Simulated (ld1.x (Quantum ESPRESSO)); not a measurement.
# A PAW potential for Ge, from input to tests

Task: generate the file, and judge it by its errors in other configurations, its logarithmic derivatives, its ghosts and its cutoff.

Program: ld1.x (Quantum ESPRESSO) 7.5. Reference atom: PBE, scalar-relativistic, spherical and spin-unpolarised. All values are calculated.

### 1 The atom and the settings

The settings as typed:

```
element                 : germanium (Ge, Z = 32)
type                    : PAW
frozen core             : [Ar]
valence charge          : 14
reference configuration : 3d10 4s2 4p2
partial waves           : 4s (bound): rcut 1.45, rcutus 1.55 bohr; 4s channel at 1.75 Ry: rcut 1.45, rcutus 1.55 bohr; 4p (bound): rcut 1.50, rcutus 2.00 bohr; 4p channel at 0.6 Ry: rcut 1.50, rcutus 2.00 bohr; 3d (bound): rcut 0.65, rcutus 0.70 bohr; 3d channel at -1.75 Ry: rcut 0.65, rcutus 0.70 bohr
local potential         : all-electron potential smoothed inside 0.90 bohr (lloc = -1)
core correction         : Bessel-smoothed model core inside 0.60 bohr
augmentation charge     : BG, radius 0.60 bohr
```

An earlier all-electron run gives the scale for the radii.

All-electron outer shells of the reference configuration (PBE, scalar-relativistic, ld1.x):

| shell | level (eV) | outermost node (bohr) | outermost maximum (bohr) |
| --- | --- | --- | --- |
| 3s | -168.49 | 0.26 | 0.54 |
| 3p | -115.62 | 0.23 | 0.54 |
| 3d | -29.31 | – | 0.50 |
| 4s | -11.73 | 0.77 | 1.75 |
| 4p | -3.90 | 0.82 | 2.22 |

### 2 Generating the potential

Ge.in reads:

```
 &input
   title='Ge', zed=32., rel=1, dft='PBE', iswitch=3,
   config='[Ar] 3d10 4s2 4p2',
   nld=3, rlderiv=2.20, eminld=-4.0, emaxld=5.0, deld=0.02
 /
 &inputp
   pseudotype=3, lpaw=.true., tm=.true., lloc=-1, rcloc=0.90,
   nlcc=.true., new_core_ps=.true., rcore=0.60,
   which_augfun='BG', rmatch_augfun=0.60,
   file_pseudopw='Ge.UPF', file_wfcaegen='ae.wfc', file_wfcncgen='nc.wfc', file_beta='beta', file_chi='chi', file_wfcusgen='us.wfc'
 /
6
4S  1  0   2.00   0.00  1.45  1.55  0.0
4S  1  0   0.00   1.75  1.45  1.55  0.0
4P  2  1   2.00   0.00  1.50  2.00  0.0
4P  2  1   0.00   0.60  1.50  2.00  0.0
3D  3  2  10.00   0.00  0.65  0.70  0.0
3D  3  2   0.00  -1.75  0.65  0.70  0.0
 &test
   configts(1)='3d10 4s2 4p2'
 /
```

On the command line:

```bash
$ ld1.x < Ge.in > Ge.out
```

Output in Ge.out (without the banner and most projector matrices):

```text
     Program LD1 v.7.5
     --------------------------- All-electron run ----------------------------

     Ge
     scalar relativistic calculation

     atomic number is 32.00
     dft =PBE   lsd =0 sic =0 latt =0  beta=0.20 tr2=1.0E-14
     Exchange-correlation= PBE
                           (   1   4   3   4   0   0   0)
     mesh =1207 r(mesh) = 100.41023 a.u. xmin = -7.00 dx = 0.01250
     1 Ry =  13.60569312 eV, c = 137.03599908

     n l     nl                  e(Ry)          e(Ha)          e(eV)
     1 0     1S 1( 2.00)      -805.6314      -402.8157    -10961.1741
     2 0     2S 1( 2.00)      -100.8250       -50.4125     -1371.7939
     2 1     2P 1( 6.00)       -88.1036       -44.0518     -1198.7111
     3 0     3S 1( 2.00)       -12.3839        -6.1919      -168.4909
     3 1     3P 1( 6.00)        -8.4979        -4.2490      -115.6205
     3 2     3D 1(10.00)        -2.1543        -1.0772       -29.3109
     4 0     4S 1( 2.00)        -0.8622        -0.4311       -11.7311
     4 1     4P 1( 2.00)        -0.2863        -0.1431        -3.8953

     final scf error:  3.0E-15 reached in  36 iterations

     Etot =   -4197.669992 Ry,   -2098.834996 Ha,  -57112.209742 eV

     Ekin =    4273.695468 Ry,    2136.847734 Ha,   58146.589038 eV
     Encl =  -10116.689522 Ry,   -5058.344761 Ha, -137644.573051 eV
     Eh   =    1804.321722 Ry,     902.160861 Ha,   24549.047641 eV
     Exc  =    -158.997660 Ry,     -79.498830 Ha,   -2163.273369 eV

     normalization and overlap integrals

     s(1S/1S) =  1.000000  <r> =   0.0470  <r2> =    0.0030  r(max) =   0.0309
     s(2S/2S) =  1.000000  <r> =   0.2100  <r2> =    0.0520  r(max) =   0.1754
     s(2P/2P) =  1.000000  <r> =   0.1837  <r2> =    0.0414  r(max) =   0.1418
     s(3S/3S) =  1.000000  <r> =   0.6242  <r2> =    0.4495  r(max) =   0.5402
     s(3P/3P) =  1.000000  <r> =   0.6470  <r2> =    0.4929  r(max) =   0.5402
     s(3D/3D) =  1.000000  <r> =   0.7365  <r2> =    0.6969  r(max) =   0.5012
     s(4S/4S) =  1.000000  <r> =   2.1162  <r2> =    5.1841  r(max) =   1.7494
     s(4P/4P) =  1.000000  <r> =   2.8993  <r2> =   10.0650  r(max) =   2.2184

     ------------------------ End of All-electron run ------------------------

     --------------------- Generating PAW atomic setup --------------------

      Generating local potential from pseudized AE potential:
      Matching radius rcloc =   0.9000

      Local pseudo, rcloc= 0.891 Estimated cut-off energy=    31.05 Ry

      Computing core charge for nlcc:

       r > 0.60 : true rho core
      Core charge pseudized with two Bessel functions
      Integrated core pseudo-charge :   9.71
      Wfc-us  4S rcutus= 1.544  Estimated cut-off energy=    17.84 Ry
      Wfc-us  4S rcutus= 1.544  Estimated cut-off energy=    21.63 Ry
      Wfc-us  4P rcutus= 1.982  Estimated cut-off energy=    18.70 Ry
      Wfc-us  4P rcutus= 1.982  Estimated cut-off energy=    20.17 Ry
      Wfc-us  3D rcutus= 0.694  Estimated cut-off energy=   235.66 Ry
      Wfc-us  3D rcutus= 0.694  Estimated cut-off energy=   236.96 Ry

     Required augmentation: BG   radius:    0.600000
     Message from routine us2paw:
     WARNING: using Bloechl style augmentation functions is not a good idea, as analytical overlap are not implemented in pwscf: use BESSEL or GAUSS instead.
     Message from routine us2paw:
     WARNING: using Bloechl style augmentation functions is not a good idea, as analytical overlap are not implemented in pwscf: use BESSEL or GAUSS instead.
     Message from routine us2paw:
     WARNING: using Bloechl style augmentation functions is not a good idea, as analytical overlap are not implemented in pwscf: use BESSEL or GAUSS instead.
     Message from routine us2paw:
     WARNING: using Bloechl style augmentation functions is not a good idea, as analytical overlap are not implemented in pwscf: use BESSEL or GAUSS instead.
     [... 1 repeated line left out ...]
     WARNING: using Bloechl style augmentation functions is not a good idea, as analytical overlap are not implemented in pwscf: use BESSEL or GAUSS instead.
     [... 1 repeated line left out ...]
     WARNING: using Bloechl style augmentation functions is not a good idea, as analytical overlap are not implemented in pwscf: use BESSEL or GAUSS instead.
     [... 1 repeated line left out ...]
     WARNING: using Bloechl style augmentation functions is not a good idea, as analytical overlap are not implemented in pwscf: use BESSEL or GAUSS instead.
     [... 1 repeated line left out ...]
     WARNING: using Bloechl style augmentation functions is not a good idea, as analytical overlap are not implemented in pwscf: use BESSEL or GAUSS instead.
     [... 1 repeated line left out ...]
     WARNING: using Bloechl style augmentation functions is not a good idea, as analytical overlap are not implemented in pwscf: use BESSEL or GAUSS instead.
     [... 1 repeated line left out ...]
     WARNING: using Bloechl style augmentation functions is not a good idea, as analytical overlap are not implemented in pwscf: use BESSEL or GAUSS instead.
     [... 1 repeated line left out ...]
     WARNING: using Bloechl style augmentation functions is not a good idea, as analytical overlap are not implemented in pwscf: use BESSEL or GAUSS instead.
     [... 1 repeated line left out ...]
     WARNING: using Bloechl style augmentation functions is not a good idea, as analytical overlap are not implemented in pwscf: use BESSEL or GAUSS instead.
     [... 1 repeated line left out ...]
     WARNING: using Bloechl style augmentation functions is not a good idea, as analytical overlap are not implemented in pwscf: use BESSEL or GAUSS instead.
     [... 1 repeated line left out ...]
     WARNING: using Bloechl style augmentation functions is not a good idea, as analytical overlap are not implemented in pwscf: use BESSEL or GAUSS instead.
     [... 1 repeated line left out ...]
     WARNING: using Bloechl style augmentation functions is not a good idea, as analytical overlap are not implemented in pwscf: use BESSEL or GAUSS instead.
     [... 1 repeated line left out ...]
     WARNING: using Bloechl style augmentation functions is not a good idea, as analytical overlap are not implemented in pwscf: use BESSEL or GAUSS instead.
     [... 1 repeated line left out ...]
     WARNING: using Bloechl style augmentation functions is not a good idea, as analytical overlap are not implemented in pwscf: use BESSEL or GAUSS instead.
     [... 1 repeated line left out ...]
     WARNING: using Bloechl style augmentation functions is not a good idea, as analytical overlap are not implemented in pwscf: use BESSEL or GAUSS instead.
     [... 1 repeated line left out ...]
     WARNING: using Bloechl style augmentation functions is not a good idea, as analytical overlap are not implemented in pwscf: use BESSEL or GAUSS instead.
     [... 1 repeated line left out ...]
     WARNING: using Bloechl style augmentation functions is not a good idea, as analytical overlap are not implemented in pwscf: use BESSEL or GAUSS instead.
     [... 1 repeated line left out ...]
     WARNING: using Bloechl style augmentation functions is not a good idea, as analytical overlap are not implemented in pwscf: use BESSEL or GAUSS instead.
     [... 1 repeated line left out ...]
     WARNING: using Bloechl style augmentation functions is not a good idea, as analytical overlap are not implemented in pwscf: use BESSEL or GAUSS instead.
     [... 1 repeated line left out ...]
     WARNING: using Bloechl style augmentation functions is not a good idea, as analytical overlap are not implemented in pwscf: use BESSEL or GAUSS instead.
     [... 1 repeated line left out ...]
     WARNING: using Bloechl style augmentation functions is not a good idea, as analytical overlap are not implemented in pwscf: use BESSEL or GAUSS instead.
     [... 1 repeated line left out ...]
     WARNING: using Bloechl style augmentation functions is not a good idea, as analytical overlap are not implemented in pwscf: use BESSEL or GAUSS instead.
     [... 1 repeated line left out ...]
     WARNING: using Bloechl style augmentation functions is not a good idea, as analytical overlap are not implemented in pwscf: use BESSEL or GAUSS instead.
     Gaussians generated with zeta:    85.948351

     Estimated PAW energy = -315.213356 Ryd

     The PAW screened D coefficients
     0.67018     1.16649     0.00000     0.00000     0.00000     0.00000
     1.16649     1.46445     0.00000     0.00000     0.00000     0.00000
     0.00000     0.00000     0.25899     0.36151     0.00000     0.00000
     0.00000     0.00000     0.36151     0.46170     0.00000     0.00000
     0.00000     0.00000     0.00000     0.00000    -7.12173    -4.74454
     0.00000     0.00000     0.00000     0.00000    -4.74454    -3.29951

     The PAW descreened D coefficients (US)
    -0.56500    -0.69233     0.00000     0.00000     0.00000     0.00000
    -0.69233    -1.17182     0.00000     0.00000     0.00000     0.00000
     0.00000     0.00000    -1.75748    -1.95769     0.00000     0.00000
     0.00000     0.00000    -1.95769    -2.20448     0.00000     0.00000
     0.00000     0.00000     0.00000     0.00000    -1.24705    -0.72088
     0.00000     0.00000     0.00000     0.00000    -0.72088    -0.54399

     ------------------- End of pseudopotential generation -------------------

     [... the all-electron block is printed once more ...]


     Computing logarithmic derivative in   2.20457
     Computing logarithmic derivative in   2.20457
     Computing the partial wave expansion
     R is outside the sphere for l=    0 j= 0.00
     R is outside the sphere for l=    0 j= 0.00
     R is outside the sphere for l=    1 j= 0.00
     R is outside the sphere for l=    1 j= 0.00
     R is outside the sphere for l=    2 j= 0.00
     R is outside the sphere for l=    2 j= 0.00

     ---------------------- Testing the pseudopotential ----------------------

     Ge
     scalar relativistic calculation

     atomic number is 32.00   valence charge is 14.00
     dft = SLA  PW   PBX  PBC   lsd =0 sic =0 latt =0  beta=0.20 tr2=1.0E-14
     mesh =1207 r(mesh) = 100.41023 xmin = -7.00 dx = 0.01250

     n l     nl             e AE (Ry)        e PS (Ry)    De AE-PS (Ry)
     3 2     3D   1(10.00)       -2.15431       -2.05273       -0.10158  !
     1 0     4S   1( 2.00)       -0.86222       -0.88662        0.02440  !
     2 1     4P   1( 2.00)       -0.28630       -0.31627        0.02997  !

     eps = 5.0E-15  iter = 23

     Etot =   -4197.669992 Ry,   -2098.834996 Ha,  -57112.209742 eV
     Etotps =  -320.940370 Ry,    -160.470185 Ha,   -4366.616184 eV

     Ekin =     331.730547 Ry,     165.865274 Ha,    4513.424026 eV
     Encl =    -669.900693 Ry,    -334.950346 Ha,   -9114.463248 eV
     Ehrt =     177.376844 Ry,      88.688422 Ha,    2413.334905 eV
     Ecxc =    -160.147068 Ry,     -80.073534 Ha,   -2178.911868 eV
     (Ecc =     -23.929658 Ry,     -11.964829 Ha,    -325.579579 eV)

     ---------------------- End of pseudopotential test ----------------------
```

It took 2.5 s on 1 thread, shared host. This counts the later configuration tests of the new file too.

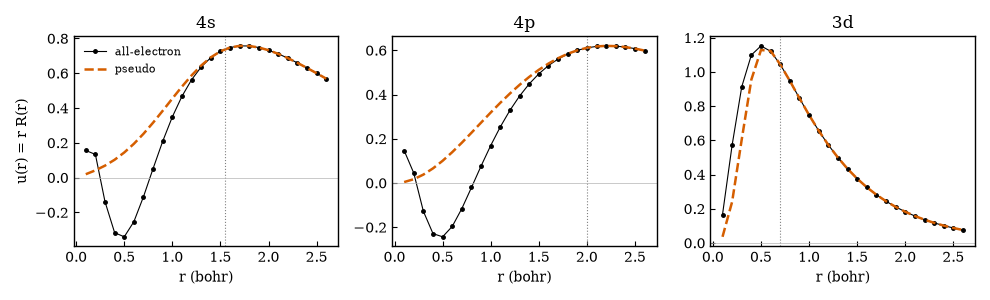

All-electron and pseudo partial waves (4s, 4p, 3d), with the matching radii dotted. The curves join 26 sampled radii, too few to resolve the innermost nodes.

(Continued in part 2 of 2.)
